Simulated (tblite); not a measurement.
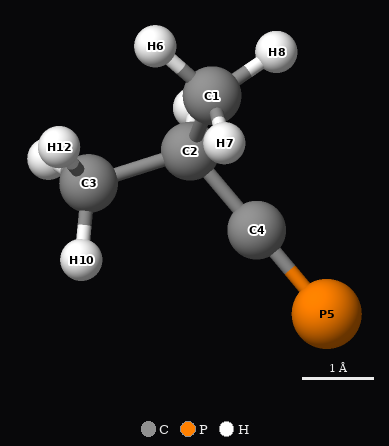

Figure 1. The structure as given in the input (ball-and-stick view, seen at a tilt; atoms are numbered from 1 in the order of the input). Bond lengths as drawn: C–C 1.47 to 1.52 Å, C–H 1.09 to 1.13 Å and C–P 1.55 Å.

Geometry relaxation of C$_{4}$H$_{7}$P (part 1 of 2)

- system: C$_{4}$H$_{7}$P
- method: GFN2-xTB geometry optimisation, gas phase (tblite 0.8.0)

It belongs to a series of runs on one base structure; here: N-pyrrolidinyl replaced by iPr.

### Log
```
step      E/eV     max force
  0    -396.65653    1.739
  1    -396.74717    0.558
  2    -396.77367    0.909
  3    -396.79778    0.530
  4    -396.82139    0.410
  5    -396.83768    0.229
  6    -396.84415    0.245
  7    -396.85126    0.165
  8    -396.85440    0.154
  9    -396.85782    0.186
 10    -396.86172    0.235
 11    -396.86624    0.222
 12    -396.86994    0.142
 13    -396.87265    0.123
 14    -396.87509    0.133
 15    -396.87750    0.150
 16    -396.87913    0.123
 17    -396.88010    0.075
 18    -396.88096    0.086
 19    -396.88204    0.106
 20    -396.88321    0.094
 21    -396.88427    0.080
 22    -396.88531    0.092
 23    -396.88677    0.114
 24    -396.88907    0.148
 25    -396.89179    0.147
 26    -396.89410    0.126
 27    -396.89611    0.105
 28    -396.89798    0.130
 29    -396.89978    0.132
 30    -396.90123    0.099
 31    -396.90216    0.098
 32    -396.90285    0.094
 33    -396.90362    0.112
 34    -396.90446    0.105
 35    -396.90536    0.074
 36    -396.90625    0.086
 37    -396.90699    0.089
 38    -396.90847    0.127
 39    -396.91054    0.142
 40    -396.91345    0.143
 41    -396.91696    0.206
 42    -396.92115    0.236
 43    -396.92603    0.201
 44    -396.92877    0.350
 45    -396.93585    0.280
 46    -396.94160    0.203
 47    -396.94700    0.226
 48    -396.94984    0.261
 49    -396.95251    0.163
 50    -396.95420    0.269
 51    -396.95615    0.138
 52    -396.95804    0.106
 53    -396.95974    0.121
 54    -396.96177    0.117
 55    -396.96331    0.119
 56    -396.96588    0.154
 57    -396.96928    0.200
 58    -396.97369    0.195
 59    -396.97755    0.159
 60    -396.97796    0.240
 61    -396.98199    0.104
 62    -396.98354    0.093
 63    -396.98569    0.082
 64    -396.98737    0.100
 65    -396.98915    0.128
 66    -396.99070    0.107
 67    -396.99216    0.090
 68    -396.99297    0.094
 69    -396.99394    0.069
 70    -396.99464    0.054
 71    -396.99518    0.054
 72    -396.99549    0.060
 73    -396.99574    0.044
 74    -396.99607    0.047
 75    -396.99657    0.086
 76    -396.99726    0.118
 77    -396.99794    0.097
 78    -396.99833    0.043
 79    -396.99851    0.047
 80    -396.99865    0.044
 81    -396.99875    0.046
 82    -396.99883    0.028
 83    -396.99887    0.017
 84    -396.99891    0.018
 85    -396.99896    0.023
 86    -396.99904    0.031
 87    -396.99911    0.020
 88    -396.99914    0.011
 89    -396.99915    0.007
```

### Trajectory as extended XYZ (Å, eV, eV/Å), 39 of the 90 frames kept, from step=0 to step=89
```
12
Properties=species:S:1:pos:R:3:forces:R:3 step=0 energy=-396.65653
C    -0.9459   -0.8041    0.3502   -1.5750  -0.5780  -0.4560
C    -0.1474    0.2126   -0.4453    0.0210   0.5870   0.6100
C     1.3204   -0.1109   -0.2202    1.1410  -0.5310  -0.5200
C    -0.5189    1.5298    0.0862    0.2250  -0.3140  -0.6110
P    -0.9097    2.9146    0.6712    0.0470  -0.1600  -0.0350
H    -0.5561   -1.8255    0.2235   -0.1580   0.3750   0.0180
H    -0.9440   -0.5477    1.4174   -0.0980  -0.1290  -0.3840
H    -1.9935   -0.8067   -0.0561    0.6870  -0.0320   0.7170
H    -0.3203    0.1283   -1.5217   -0.4680   0.1830   0.0710
H     1.8500    0.6482    0.3713   -0.1250  -0.2880  -0.3300
H     1.8199   -0.2622   -1.2191   -0.1860   0.3050   1.1420
H     1.3468   -1.0771    0.3166    0.4890   0.5840  -0.2210
12
Properties=species:S:1:pos:R:3:forces:R:3 step=2 energy=-396.77367
C    -0.9792   -0.8159    0.3418    0.2620   0.1340   0.0110
C    -0.1448    0.2197   -0.4320    0.0240  -0.1520   0.0490
C     1.3446   -0.1217   -0.2287   -0.2670   0.1280   0.2100
C    -0.5138    1.5318    0.0712    0.3520  -0.6400  -0.5410
P    -0.9062    2.9025    0.6669   -0.1200   0.4340   0.1890
H    -0.5619   -1.8151    0.2229   -0.1290   0.0260  -0.0800
H    -0.9493   -0.5534    1.4030   -0.1950  -0.1370  -0.1660
H    -1.9844   -0.8081   -0.0370   -0.5170  -0.0330   0.1330
H    -0.3358    0.1356   -1.5153   -0.2960   0.1750   0.2590
H     1.8480    0.6394    0.3606    0.1240  -0.0160  -0.1020
H     1.8191   -0.2534   -1.1905    0.3050   0.1020  -0.0170
H     1.3649   -1.0619    0.3110    0.4580  -0.0200   0.0540
12
Properties=species:S:1:pos:R:3:forces:R:3 step=5 energy=-396.83768
C    -0.9916   -0.8141    0.3316   -0.1910  -0.0860   0.0930
C    -0.1419    0.2049   -0.4244   -0.0910   0.0770  -0.0810
C     1.3422   -0.1205   -0.2218    0.2170  -0.0520  -0.0350
C    -0.4909    1.5300    0.0349    0.0600   0.0430   0.1210
P    -0.9015    2.8896    0.6607    0.0220   0.0330  -0.0500
H    -0.5790   -1.8107    0.2117   -0.1010  -0.1140  -0.1250
H    -0.9729   -0.5697    1.3871   -0.0600  -0.0180   0.2090
H    -2.0238   -0.8114   -0.0078   -0.0380   0.0400  -0.0010
H    -0.3769    0.1551   -1.4898   -0.0530  -0.0880  -0.1900
H     1.8614    0.6395    0.3482    0.0030   0.1770   0.0890
H     1.8496   -0.2355   -1.1729    0.0740   0.0520  -0.1010
H     1.4266   -1.0578    0.3163    0.1560  -0.0640   0.0710
12
Properties=species:S:1:pos:R:3:forces:R:3 step=7 energy=-396.85126
C    -1.0040   -0.8173    0.3344   -0.0550  -0.0420   0.0760
C    -0.1453    0.2018   -0.4270    0.0520  -0.0350   0.0400
C     1.3518   -0.1216   -0.2210    0.1170   0.0020  -0.0350
C    -0.4794    1.5320    0.0315    0.0310  -0.1000   0.0910
P    -0.8986    2.8886    0.6555    0.0140   0.1150  -0.0170
H    -0.5922   -1.8167    0.1997   -0.1550   0.0130  -0.0560
H    -0.9848   -0.5768    1.3957   -0.0140  -0.0630   0.0360
H    -2.0410   -0.8097    0.0008    0.0760   0.0570  -0.0090
H    -0.3932    0.1552   -1.4931    0.0510  -0.1190  -0.0810
H     1.8657    0.6512    0.3500   -0.1220   0.0150  -0.0180
H     1.8652   -0.2264   -1.1752   -0.0330   0.0430   0.0260
H     1.4570   -1.0609    0.3227    0.0380   0.1140  -0.0530
12
Properties=species:S:1:pos:R:3:forces:R:3 step=9 energy=-396.85782
C    -1.0109   -0.8201    0.3402    0.0910   0.0520  -0.0330
C    -0.1443    0.1976   -0.4273    0.0430  -0.0590   0.0530
C     1.3608   -0.1209   -0.2226   -0.1180   0.0650  -0.0090
C    -0.4733    1.5295    0.0386   -0.0120  -0.0610   0.0410
P    -0.8953    2.8930    0.6505    0.0620  -0.0270  -0.0640
H    -0.6081   -1.8205    0.1904   -0.1200  -0.0020   0.0000
H    -0.9909   -0.5839    1.4041    0.0090  -0.0830  -0.0440
H    -2.0451   -0.8046    0.0028    0.0270   0.0790  -0.0020
H    -0.3959    0.1466   -1.4993    0.0940  -0.0810   0.1380
H     1.8603    0.6593    0.3509   -0.0850  -0.0030  -0.0390
H     1.8710   -0.2199   -1.1776   -0.0100   0.0410   0.0120
H     1.4729   -1.0570    0.3232    0.0200   0.0790  -0.0530
12
Properties=species:S:1:pos:R:3:forces:R:3 step=12 energy=-396.86994
C    -1.0167   -0.8214    0.3457   -0.0010  -0.0450  -0.0520
C    -0.1390    0.1840   -0.4186   -0.0490  -0.0030   0.0340
C     1.3652   -0.1116   -0.2275   -0.0420   0.0170   0.0490
C    -0.4634    1.5148    0.0552   -0.0690   0.0250  -0.0920
P    -0.8783    2.8966    0.6303    0.0720  -0.0750  -0.0460
H    -0.6567   -1.8307    0.1718    0.0360  -0.0930   0.0240
H    -1.0003   -0.6112    1.4140    0.0750  -0.0420  -0.0360
H    -2.0488   -0.7795    0.0078   -0.0490   0.1330  -0.0070
H    -0.3881    0.1182   -1.4897    0.0310   0.0170   0.1240
H     1.8385    0.6781    0.3476    0.0520   0.0860   0.0170
H     1.8804   -0.1986   -1.1798   -0.0280   0.0620  -0.0350
H     1.5083   -1.0393    0.3171   -0.0280  -0.0810   0.0190
12
Properties=species:S:1:pos:R:3:forces:R:3 step=14 energy=-396.87509
C    -1.0199   -0.8256    0.3443   -0.0820  -0.1000   0.0300
C    -0.1386    0.1767   -0.4105    0.0030  -0.0200   0.0150
C     1.3648   -0.1061   -0.2260    0.1170  -0.0190   0.0560
C    -0.4634    1.5072    0.0538   -0.0590  -0.0040  -0.0900
P    -0.8655    2.8946    0.6185    0.0210   0.0730   0.0160
H    -0.6771   -1.8407    0.1653    0.0320  -0.0580  -0.0130
H    -0.9991   -0.6277    1.4138    0.0760  -0.0250   0.0130
H    -2.0535   -0.7583    0.0106   -0.0100   0.0820   0.0030
H    -0.3830    0.1069   -1.4755   -0.0300   0.0170  -0.0930
H     1.8316    0.6912    0.3460    0.0520   0.0390   0.0310
H     1.8819   -0.1836   -1.1808   -0.0780   0.0560   0.0160
H     1.5230   -1.0351    0.3145   -0.0420  -0.0420   0.0160
12
Properties=species:S:1:pos:R:3:forces:R:3 step=16 energy=-396.87913
C    -1.0250   -0.8343    0.3445   -0.0040  -0.0140   0.0320
C    -0.1385    0.1695   -0.4042    0.0200  -0.0080  -0.0400
C     1.3691   -0.1021   -0.2205    0.0360   0.0010   0.0270
C    -0.4691    1.5027    0.0474   -0.0380  -0.0050  -0.0280
P    -0.8534    2.8962    0.6097    0.0100   0.0670   0.0050
H    -0.6899   -1.8529    0.1600   -0.0330   0.0140  -0.0410
H    -0.9919   -0.6419    1.4146    0.0390  -0.0340   0.0280
H    -2.0578   -0.7363    0.0123    0.0300  -0.0170   0.0420
H    -0.3796    0.0992   -1.4696   -0.0290  -0.0070  -0.1190
H     1.8305    0.7037    0.3475    0.0290  -0.0520   0.0330
H     1.8772   -0.1688   -1.1816   -0.0540   0.0270   0.0560
H     1.5296   -1.0356    0.3139   -0.0060   0.0280   0.0060
12
Properties=species:S:1:pos:R:3:forces:R:3 step=19 energy=-396.88204
C    -1.0259   -0.8390    0.3470    0.0600   0.0560  -0.0340
C    -0.1386    0.1657   -0.4066   -0.0470   0.0360  -0.0200
C     1.3716   -0.0986   -0.2141   -0.1030   0.0230  -0.0120
C    -0.4775    1.5012    0.0411   -0.0050   0.0250  -0.0070
P    -0.8434    2.9019    0.6027    0.0260  -0.0540  -0.0450
H    -0.7027   -1.8593    0.1507   -0.0240   0.0220  -0.0390
H    -0.9820   -0.6556    1.4190    0.0380  -0.0250  -0.0130
H    -2.0576   -0.7253    0.0195   -0.0080  -0.0370   0.0620
H    -0.3798    0.0928   -1.4777    0.0220  -0.0150   0.0600
H     1.8338    0.7056    0.3543   -0.0050  -0.0330   0.0490
H     1.8698   -0.1564   -1.1773    0.0460  -0.0030  -0.0110
H     1.5335   -1.0336    0.3152   -0.0010   0.0060   0.0100
12
Properties=species:S:1:pos:R:3:forces:R:3 step=21 energy=-396.88427
C    -1.0240   -0.8400    0.3472   -0.0160   0.0000  -0.0150
C    -0.1413    0.1640   -0.4090   -0.0260   0.0140   0.0250
C     1.3679   -0.0934   -0.2093   -0.0120   0.0010  -0.0270
C    -0.4844    1.4992    0.0332    0.0220   0.0260  -0.0120
P    -0.8314    2.9050    0.5920    0.0000  -0.0130  -0.0300
H    -0.7199   -1.8629    0.1371    0.0300   0.0150  -0.0470
H    -0.9700   -0.6726    1.4215    0.0600   0.0050  -0.0250
H    -2.0582   -0.7170    0.0333   -0.0460  -0.0120   0.0530
H    -0.3792    0.0845   -1.4805    0.0240  -0.0150   0.0710
H     1.8349    0.7044    0.3641   -0.0600   0.0120   0.0470
H     1.8669   -0.1432   -1.1720    0.0720  -0.0130  -0.0330
H     1.5398   -1.0289    0.3164   -0.0480  -0.0190  -0.0070
12
Properties=species:S:1:pos:R:3:forces:R:3 step=23 energy=-396.88677
C    -1.0234   -0.8414    0.3463   -0.0760  -0.0590   0.0340
C    -0.1455    0.1629   -0.4091    0.0460  -0.0280   0.0310
C     1.3634   -0.0878   -0.2060    0.1090  -0.0310  -0.0070
C    -0.4904    1.4984    0.0226    0.0390   0.0060  -0.0050
P    -0.8184    2.9086    0.5781   -0.0360   0.0870   0.0050
H    -0.7359   -1.8653    0.1182    0.0590   0.0130  -0.0520
H    -0.9509   -0.6912    1.4214    0.0620   0.0180  -0.0020
H    -2.0625   -0.7085    0.0533   -0.0490   0.0110   0.0400
H    -0.3765    0.0743   -1.4778   -0.0130  -0.0100  -0.0360
H     1.8305    0.7034    0.3783   -0.1020   0.0270   0.0120
H     1.8690   -0.1295   -1.1677    0.0370  -0.0040   0.0170
H     1.5418   -1.0248    0.3163   -0.0770  -0.0290  -0.0370
12
Properties=species:S:1:pos:R:3:forces:R:3 step=26 energy=-396.89410
C    -1.0252   -0.8489    0.3474    0.0240  -0.0060   0.0290
C    -0.1539    0.1614   -0.4114    0.0420  -0.0210  -0.0380
C     1.3579   -0.0776   -0.1970    0.0190  -0.0480   0.0580
C    -0.5028    1.5047   -0.0069    0.0670  -0.0300   0.0340
P    -0.7903    2.9281    0.5389   -0.0540   0.0600  -0.0170
H    -0.7627   -1.8643    0.0564    0.0210   0.0150   0.0150
H    -0.8810   -0.7366    1.4199   -0.0010  -0.0280   0.0080
H    -2.0796   -0.6926    0.1207    0.0580   0.0480   0.0240
H    -0.3705    0.0477   -1.4787   -0.0610   0.0300  -0.1060
H     1.8026    0.6982    0.4255   -0.0820   0.0350  -0.0640
H     1.8824   -0.0972   -1.1520   -0.0180   0.0360   0.1180
H     1.5242   -1.0234    0.3111   -0.0170  -0.0900  -0.0610
12
Properties=species:S:1:pos:R:3:forces:R:3 step=28 energy=-396.89798
C    -1.0233   -0.8504    0.3494    0.0940   0.0570  -0.0400
C    -0.1543    0.1616   -0.4162   -0.0480   0.0230  -0.0440
C     1.3566   -0.0798   -0.1916   -0.1270  -0.0200   0.0210
C    -0.5001    1.5091   -0.0120    0.0380   0.0060   0.0280
P    -0.7889    2.9374    0.5258   -0.0190  -0.0890  -0.0670
H    -0.7627   -1.8598    0.0375   -0.0160  -0.0100   0.0480
H    -0.8565   -0.7485    1.4195   -0.0070  -0.0370   0.0070
H    -2.0817   -0.6895    0.1455    0.0750   0.0500   0.0060
H    -0.3732    0.0437   -1.4869   -0.0270   0.0540   0.0250
H     1.7851    0.6971    0.4380   -0.0160   0.0090  -0.0060
H     1.8891   -0.0889   -1.1394    0.0170   0.0350   0.0410
H     1.5111   -1.0326    0.3046    0.0350  -0.0780  -0.0190
12
Properties=species:S:1:pos:R:3:forces:R:3 step=30 energy=-396.90123
C    -1.0178   -0.8506    0.3497    0.0190   0.0160  -0.0040
C    -0.1566    0.1606   -0.4215   -0.0420   0.0160   0.0010
C     1.3496   -0.0817   -0.1841   -0.0500   0.0050  -0.0350
C    -0.4961    1.5097   -0.0178   -0.0030   0.0090  -0.0030
P    -0.7854    2.9427    0.5064   -0.0170  -0.0800  -0.0550
H    -0.7707   -1.8585    0.0206   -0.0340   0.0000   0.0480
H    -0.8325   -0.7679    1.4193    0.0110  -0.0090  -0.0280
H    -2.0785   -0.6770    0.1709    0.0610   0.0290  -0.0120
H    -0.3775    0.0408   -1.4925   -0.0050   0.0530   0.0590
H     1.7665    0.6980    0.4496   -0.0010  -0.0520   0.0660
H     1.8947   -0.0732   -1.1230    0.0300   0.0160  -0.0430
H     1.5054   -1.0436    0.2964    0.0300  -0.0040   0.0050
12
Properties=species:S:1:pos:R:3:forces:R:3 step=33 energy=-396.90362
C    -1.0137   -0.8530    0.3507   -0.0230  -0.0190   0.0180
C    -0.1611    0.1577   -0.4230    0.0640  -0.0330   0.0190
C     1.3423   -0.0789   -0.1797    0.1060  -0.0100  -0.0060
C    -0.4979    1.5068   -0.0299   -0.0110  -0.0370  -0.0050
P    -0.7769    2.9452    0.4776   -0.0570   0.0960   0.0090
H    -0.7940   -1.8595    0.0021   -0.0140  -0.0240   0.0090
H    -0.8018   -0.7965    1.4155    0.0170   0.0290   0.0280
H    -2.0720   -0.6560    0.2004   -0.0430   0.0140  -0.0120
H    -0.3804    0.0372   -1.4906   -0.0200   0.0100  -0.0500
H     1.7485    0.6913    0.4736   -0.0100  -0.0500   0.0510
H     1.9009   -0.0485   -1.1112   -0.0040   0.0170  -0.0290
H     1.5074   -1.0466    0.2886   -0.0050   0.0080  -0.0330
12
Properties=species:S:1:pos:R:3:forces:R:3 step=35 energy=-396.90536
C    -1.0127   -0.8566    0.3538    0.0030   0.0070  -0.0100
C    -0.1614    0.1531   -0.4238    0.0580  -0.0020  -0.0040
C     1.3432   -0.0767   -0.1774    0.0480  -0.0090   0.0200
C    -0.5001    1.5049   -0.0387   -0.0090   0.0020   0.0200
P    -0.7728    2.9514    0.4512   -0.0510   0.0420  -0.0060
H    -0.8172   -1.8611   -0.0142   -0.0090  -0.0230   0.0100
H    -0.7749   -0.8195    1.4140   -0.0050   0.0350   0.0250
H    -2.0695   -0.6379    0.2260   -0.0520  -0.0010   0.0090
H    -0.3841    0.0340   -1.4919    0.0080  -0.0190  -0.0230
H     1.7319    0.6821    0.4996    0.0220  -0.0280   0.0050
H     1.9082   -0.0260   -1.1050   -0.0140   0.0290   0.0190
H     1.5107   -1.0485    0.2803    0.0010  -0.0330  -0.0660
12
Properties=species:S:1:pos:R:3:forces:R:3 step=37 energy=-396.90699
C    -1.0103   -0.8558    0.3555    0.0200   0.0500  -0.0310
C    -0.1570    0.1524   -0.4261   -0.0360   0.0360   0.0020
C     1.3472   -0.0800   -0.1774   -0.0690   0.0020   0.0080
C    -0.4979    1.5055   -0.0379   -0.0020   0.0070   0.0060
P    -0.7844    2.9550    0.4379   -0.0300  -0.0330  -0.0210
H    -0.8236   -1.8609   -0.0134    0.0020  -0.0400  -0.0090
H    -0.7644   -0.8214    1.4138   -0.0070   0.0400   0.0320
H    -2.0670   -0.6317    0.2356   -0.0440   0.0030   0.0070
H    -0.3889    0.0395   -1.4956    0.0600  -0.0380   0.0530
H     1.7234    0.6699    0.5149    0.0720  -0.0110   0.0040
H     1.9140   -0.0160   -1.1020    0.0140   0.0410   0.0150
H     1.5102   -1.0571    0.2686    0.0190  -0.0560  -0.0670
12
Properties=species:S:1:pos:R:3:forces:R:3 step=40 energy=-396.91345
C    -1.0010   -0.8448    0.3574   -0.0800  -0.0390   0.0970
C    -0.1460    0.1591   -0.4286   -0.1280  -0.0190   0.0600
C     1.3533   -0.0939   -0.1778   -0.0680   0.0080  -0.0080
C    -0.4953    1.5093   -0.0332    0.0050   0.0530  -0.0410
P    -0.8458    2.9594    0.3982    0.0180  -0.1040  -0.0100
H    -0.8322   -1.8644    0.0070    0.0240   0.1320  -0.0360
H    -0.7392   -0.7996    1.4141   -0.0480   0.0160  -0.0190
H    -2.0624   -0.6160    0.2547    0.0790  -0.0010  -0.0070
H    -0.3876    0.0584   -1.4968    0.1020  -0.0770   0.0310
H     1.7228    0.6116    0.5650    0.0630  -0.0520  -0.0340
H     1.9295    0.0212   -1.0924    0.0150   0.0650   0.0450
H     1.5052   -1.1009    0.2063    0.0170   0.0190  -0.0780
12
Properties=species:S:1:pos:R:3:forces:R:3 step=42 energy=-396.92115
C    -1.0000   -0.8372    0.3650   -0.0940  -0.0740   0.1480
C    -0.1446    0.1622   -0.4220    0.0280  -0.0850   0.0300
C     1.3528   -0.1010   -0.1757    0.1250  -0.0140   0.0010
C    -0.4986    1.5118   -0.0383    0.0140   0.0080  -0.0700
P    -0.8944    2.9596    0.3548    0.0130   0.0040   0.0360
H    -0.8523   -1.8625    0.0131    0.0440   0.2320  -0.0050
H    -0.7151   -0.7859    1.4157   -0.0990  -0.0520  -0.0050
H    -2.0606   -0.5945    0.2797    0.1010  -0.0080  -0.0020
H    -0.3696    0.0559   -1.4894    0.0140  -0.0800  -0.0830
H     1.7331    0.5519    0.6121   -0.0540  -0.0880  -0.0540
H     1.9417    0.0740   -1.0760   -0.0680   0.0650   0.0730
H     1.5088   -1.1349    0.1350   -0.0230   0.0910  -0.0680
12
Properties=species:S:1:pos:R:3:forces:R:3 step=44 energy=-396.92877
C    -1.0032   -0.8336    0.3870   -0.0240   0.0060   0.0650
C    -0.1456    0.1531   -0.4126    0.1990   0.0010  -0.0610
C     1.3526   -0.1036   -0.1660    0.3480  -0.0250   0.0310
C    -0.5038    1.5113   -0.0655   -0.0210   0.0930  -0.0630
P    -0.9345    2.9667    0.2628    0.0540  -0.0870   0.0290
H    -0.9162   -1.8460   -0.0188    0.0560   0.2060   0.1220
H    -0.6554   -0.8175    1.4213   -0.1810  -0.1290  -0.0550
H    -2.0545   -0.5399    0.3570    0.1230  -0.0440   0.0310
H    -0.3445    0.0251   -1.4833   -0.0840  -0.0730  -0.0670
H     1.7200    0.4667    0.6968   -0.1890  -0.1860  -0.1690
H     1.9617    0.1857   -1.0317   -0.2350  -0.0160   0.2120
H     1.5247   -1.1686    0.0269   -0.0470   0.2540  -0.0750
12
Properties=species:S:1:pos:R:3:forces:R:3 step=47 energy=-396.94700
C    -0.9979   -0.8223    0.4098   -0.0720  -0.0150   0.0590
C    -0.1296    0.1403   -0.4125   -0.0510   0.0980  -0.0040
C     1.3657   -0.1061   -0.1557    0.0220   0.0880   0.0290
C    -0.5035    1.5067   -0.1108    0.0570   0.0870  -0.0330
P    -0.9582    2.9652    0.1678    0.0530  -0.0790   0.0310
H    -0.9863   -1.8126   -0.0463    0.0470   0.0380   0.1300
H    -0.6121   -0.8847    1.4309   -0.1310  -0.0110  -0.1630
H    -2.0348   -0.4749    0.4453    0.1860  -0.0570  -0.0020
H    -0.3388   -0.0134   -1.4818    0.0080  -0.0950   0.0330
H     1.6809    0.3693    0.7789   -0.0980  -0.1350  -0.1530
H     1.9647    0.3112   -0.9683   -0.0560  -0.0720   0.1420
H     1.5512   -1.1793   -0.0831    0.0360   0.1520  -0.0690
```
